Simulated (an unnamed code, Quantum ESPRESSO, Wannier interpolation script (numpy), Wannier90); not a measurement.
# Do two codes agree on the Hall response of 1T MoClI monolayer?, part 3 of 3

The same cell of 1T MoClI monolayer goes through two programs. Which numbers are robust?

unnamed code, and Quantum ESPRESSO with Wannier90; PBE with U = 1 eV on Mo, plane waves, spinors with spin–orbit coupling; Wannier interpolation.

So far. Step 7 (Sums over the zone): On the meshes from coarse to fine the spin Hall component z:xy at 300 K reads -0.176, -0.179 and -0.180 (hbar/e) e²/h. The last step changes it by under 1 %, so at the Fermi energy the sum has settled for this model. Step 8 (SCF on spinors, Quantum ESPRESSO): The run ends ferromagnetic, in the typed pattern.

**12. Sums over the zone**

Level of this step: Wannier interpolation of PBE+U plane-wave DFT on spinors with spin-orbit coupling, PseudoDojo norm-conserving fully relativistic potentials; rigid bands, intrinsic parts; majority spin along the axis (Wannier interpolation script (numpy)).

The same sums are made on Wannier90's model.

A script takes Wannier90's subspace and gauge as they are, with no iterations of its own, and reads the exact spin matrices. Pairs of states closer than 0.02 eV are damped in the spin and orbital sums (the key broadening serves the optics alone). Meshes are rounded to multiples of the Wannier mesh, and the results are averaged over the point group, which imposes its zeros and equalities. The cell holds 16.1 Å along the normal, vacuum included. Logs give S/cm of that cell; tables and results give the sheet's conductance, and components with a current or field along the normal have no meaning. The axis is that of the majority spin, which the programs print as a positive magnetization.

Contents of berry.in:

```
seed = w
model = wannier90
reduce_mesh = true
fermi_energy = 1.23928
temperature = 300
threads = 4
electrons = 20
moments = 0.000 0.000 1.514  0.000 -0.000 0.023  0.000 -0.000 -0.001
meshes = 48 48 1  104 104 1  160 160 1
outer_window = -16.23 18.09
frozen_window = -16.23 3.42
broadening = 0.1
plane = -0.5 -0.5 -0.0  1 0 0  0 1 0
plane_points = 61
node_window = 0.2
node_mesh = 14
```

The run is started by

```console
$ python berry.py berry.in
```

The log of the run:

```text
Wannier interpolation of Berry-phase quantities

 bands 94, functions 28, k-points 16 (4 4 1), neighbours 8
 states in the outer window: 80 to 93; frozen: 25 to 27
 subspace: Omega_I = 33.9851 A^2 [...]; least singular value of the projections 2.05e-01; [...]; share on the trial orbitals 0.9353
 total spread 45.0759 A^2
   n      centre (A)                     spread (A^2)
   1    0.0000    0.0000    7.4227     3.3000
   2    0.0000    0.0000    7.1017     2.4373
   3    0.0000    0.0000    8.1513     1.3491
   4    0.0000    0.0000    8.1566     1.6255
   5    0.0000    0.0090    8.1300     1.4717
   6    0.0000    0.0139    8.1130     1.6075
[...]
sums are averaged over 6 operations of the point group (3 with time reversal)
 Fermi level of the model for 20 electrons at 300 K: 1.2528 eV (+14 meV from the typed one)
 model ready after 1 s

 anomalous Hall conductivity at the Fermi level (S/cm)
   mesh            T = 0: yz          zx          xy    |  T: yz          zx          xy       seconds   points summed
   48   48    1          0.0         0.0       -73.4  |         0.0         0.0       -72.7       1.0      2304
  104  104    1          0.0         0.0       -70.4  |         0.0         0.0       -73.3       0.9      2016
  160  160    1          0.0         0.0       -64.7  |         0.0         0.0       -73.0       1.9      4592
 mesh 48 48 1: spin Hall z:xy x:yz y:zx     -36.9      -2.5      -3.3; orbital     -32.1     -57.6      15.2; Nernst   0.000   0.000  -0.205
 mesh 104 104 1: spin Hall z:xy x:yz y:zx     -37.2      -2.5      -3.3; orbital     -31.8     -57.6      15.0; Nernst   0.000   0.000  -0.207
 mesh 160 160 1: spin Hall z:xy x:yz y:zx     -37.1      -2.5      -3.3; orbital     -32.0     -57.6      15.0; Nernst   0.000   0.000  -0.210
 largest part removed by the averaging on the shifted mesh 48 48 1 (noise of model and mesh): ahc 0, shc 0, ohc 1

 at the Fermi level, T = 300 K: states below 20.000, density of states 0.914 /eV a cell
 anomalous Nernst conductivity yz zx xy (A/(m K)):     0.000     0.000    -0.210
 plasma energies xx yy zz (eV):    1.496    1.496    0.000
 spin moment of the model (muB):    0.000    0.000    1.997
 orbital moment about the atoms (muB):   0.0000   0.0000   0.0625
 spin Hall conductivity ((hbar/e) S/cm); rows current, columns field
   x        -0.9        0.0        0.0
             0.0        0.9       -2.5
             0.0        3.3        0.0
   y         0.0        0.9        2.5
             0.9        0.0        0.0
            -3.3        0.0        0.0
   z         0.0      -37.1        0.0
            37.1        0.0        0.0
             0.0        0.0        0.0
 orbital (atom-centred) Hall conductivity ((hbar/e) S/cm); rows current, columns field
   x        62.5        0.0        0.0
             0.0      -62.5      -57.6
             0.0      -15.0        0.0
   y         0.0      -62.5       57.6
           -62.5        0.0        0.0
            15.0        0.0        0.0
   z         0.0      -32.0        0.0
            32.0        0.0        0.0
             0.0        0.0        0.0
[...]
curvature map on 61 x 61 points: largest |Omega| x y z (A^2)        1.4        1.5       48.1

 touching points of neighbouring bands within 0.2 eV: 0 found (0 s; the search isn't exhaustive)
    k (fractional)              lower band  E-EF (eV)  Chern number

 done after 7 s
```

Elapsed: 7.1 s, on 4 threads of Arm Neoverse V1, shared host; peak memory 0.14 GiB.

The model follows the run's bands within 1.5 eV of the Fermi energy to 20 meV r.m.s. and 75 meV at worst, inside the 50 and 400 meV that were set as limits.

On the meshes from coarse to fine the Hall conductance at 300 K reads -0.303, -0.305 and -0.304 e²/h. The last step changes it by under 1 %, so at the Fermi energy the sum has settled for this model.

On the meshes from coarse to fine the spin Hall component z:xy at 300 K reads -0.154, -0.155 and -0.154 (hbar/e) e²/h. The last step changes it by under 1 %, so at the Fermi energy the sum has settled for this model.

**13. Side by side**

Potentials: norm-conserving in the unnamed code, norm-conserving in Quantum ESPRESSO (PseudoDojo in both, but not the same files for I). Cutoffs 870 and 925.2 eV, self-consistent meshes 6×6×1 and 6×6×1, smearing 0.05 and 0.05 eV. U acts on each program's own orbitals.

```csv
quantity,unnamed code,Quantum ESPRESSO
"Hall conductivity, xy (e²/h)",-0.378,-0.304
"Nernst conductivity, xy (nA/K)",-0.346,-0.339
spin Hall conductivity ((hbar/e) e²/h),-0.18,-0.154
"miss along the path near the Fermi energy, r.m.s. (eV)",0.01953,0.0201
```

The runs together. The anomalous Hall conductivity by shift of the Fermi energy, zero at the neutral filling:

```csv
shift of the Fermi energy (eV),unnamed code (e²/h),Quantum ESPRESSO (e²/h)
-1.50,0.182,0.211
-1.25,0.252,0.197
-1.00,0.041,0.028
-0.75,-0.005,-0.004
-0.50,-0.019,-0.019
-0.25,-0.155,-0.12
0.00,-0.378,-0.304
0.25,-0.39,-0.418
0.50,-0.505,-0.649
0.75,-0.441,0.002
1.00,-0.547,-1.54
1.25,-0.055,-0.224
1.50,0.372,0.517
```

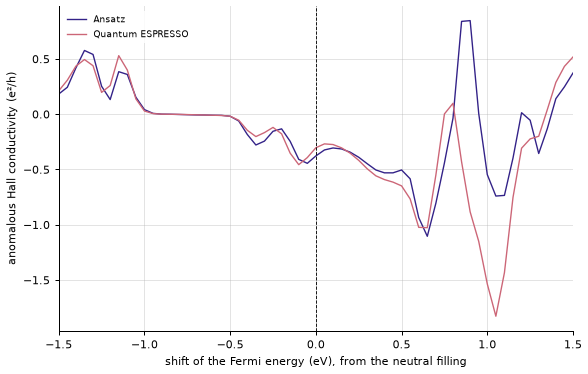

Anomalous Hall conductivity against shift of the Fermi energy.

**14. Size in conductance quanta**

The log gives -73.0 S/cm for a cell 16.13 Å high. A sheet's conductance is that value times the height: -73.0 S/cm × 16.13×10⁻⁸ cm = -1.178×10⁻⁵ S. One quantum is e²/h = 3.874×10⁻⁵ S, so the sheet carries -0.304 e²/h, whatever the vacuum.

**15. Summary of results**

- Hall conductivity, xy, the unnamed code: -0.378 e²/h
- Hall conductivity, xy, Quantum ESPRESSO: -0.304 e²/h
- spin Hall conductivity, the unnamed code: -0.18 (hbar/e) e²/h
- spin Hall conductivity, Quantum ESPRESSO: -0.154 (hbar/e) e²/h
- direct gap above the lowest 28 bands: open
- Chern numbers of the planes: 1

**Reading.** The Hall conductivities, -0.378 and -0.304, differ by 20 % of the larger, more than the last mesh step of either sum. The cause can lie in the models or in the self-consistent states themselves; these runs don't tell which. A finite Chern number means a quantised Hall conductance where the Fermi energy lies in the gap. But these bands overlap the next ones in energy by 0.87 eV, so the system conducts: the index belongs to the lowest 28 bands, and no quantised response follows. A mesh can miss a narrow touching and give a false number, so a finite value wants a check on a finer mesh. Semilocal functionals can invert narrow gaps falsely. The spin Hall conductivities, -0.18 and -0.154, differ by 14 % of the larger. A shift of the Fermi energy by ±0.1 eV moves the largest component of the unnamed-code model between -0.445 and -0.306 e²/h. Over the scan the two curves (xy) lie furthest apart at a shift of 0.90 eV (0.846 against -0.884), which is 95 % of the larger curve's peak. Both models are summed by one script on like meshes, so this tests the states and the Wannier functions, not the sum. The spin operators differ too: projected for the unnamed code, exact for Quantum ESPRESSO. The self-consistent runs give net moments of 2.00 and 2.00 μB a cell. In the results only the spin Hall component with the spin along the moments is given; where spin–orbit splittings are small, it also hangs on the damping of close pairs (0.02 eV here). Only the intrinsic part is computed; wherever there are carriers, scattering adds side-jump and skew parts of either sign. The typed magnetic state was kept; it was not shown to be the lowest, and a real sample may order otherwise.

[Logs and program files are shortened in this print: banners, set-up blocks, solver, clock and traceback lines can be left out without a mark of their own.]

[Logs are printed without paths, hosts, clocks, repeated set-up lines and the standing remarks that a program may print on its own settings, such as how far it seeks lower states.]

[Hosts, paths, dates, database ids (printed as entryN), source tags and the programs' standing remarks are cut or masked in the printed files.]

[Where a cell is said to come from a database of computed structures, the database is the Materials Project.]

[Lattice constants of own cells that a recipe calls measured were typed without a cited source.]

[This study's Quantum ESPRESSO runs used version 7.5.]
